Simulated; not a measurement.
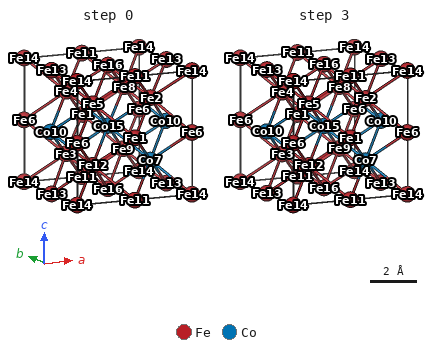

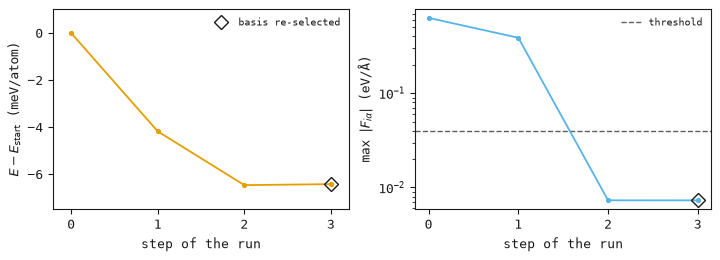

First and last geometry of a relaxation of a crystal of Fe₁₃Co₃ (a generated structure, set up in P1) (coarse preliminary run), with the history of the run. Style: ball-and-stick. Shown: the cell of the calculation, slightly off an axis.

Case: Co and Fe exchanged on 2 pairs of sites drawn at random in a supercell of the crystal.

All numbers below come from DFT PBEsol, scalar-relativistic, plane waves, PAW. Settings: plane-wave cutoff 420 eV; k-point mesh 3 × 3 × 3; occupations gaussian; smearing width 0.1 eV; collinear spin; cell and atoms relaxed; force threshold 0.04 eV/Å; at most 50 steps.

Read the history and describe the run.

Answer. It converged. After 2 accepted moves (3 points after the start) the energy has fallen by 6.4 meV per atom. Largest force component: 0.63 eV/Å at the start, 0.0073 eV/Å at the end. Pressure: −1.19 GPa at the start and −0.05 GPa at the end. The SCF was repeated once at an unchanged geometry on a basis and grid sized afresh for the cell, which shifted the energy by less than 0.05 meV per atom at most. The largest moves relative to the cell, 0.045 Å, are those of Fe2 and Fe13. Fe13 goes along [−2 1 2]. Largest moves by element: Fe 0.045 Å, Co 0.034 Å. Cell: a 5.601 → 5.566 Å (−0.6 %), b 5.601 → 5.599 Å (0.0 %), c 5.595 → 5.598 Å (+0.1 %). Volume −0.6 %. Near-neighbour distances that change, for instance: Fe9–Fe13 2.484 → 2.416 Å, Co7–Co10 2.373 → 2.430 Å, Fe4–Fe13 2.370 → 2.423 Å, Fe12–Fe16 2.471 → 2.419 Å. The space group (tolerance 0.01 Å) goes from P1 (No. 1) to Amm2 (No. 38). Cost: 98 s on 4 threads of Intel(R) Xeon(R) 6975P-C (Granite Rapids), on a shared host, peak memory 1.4 GiB.

Limits of the set-up: the k-point mesh is coarse for a cell with partly filled bands.
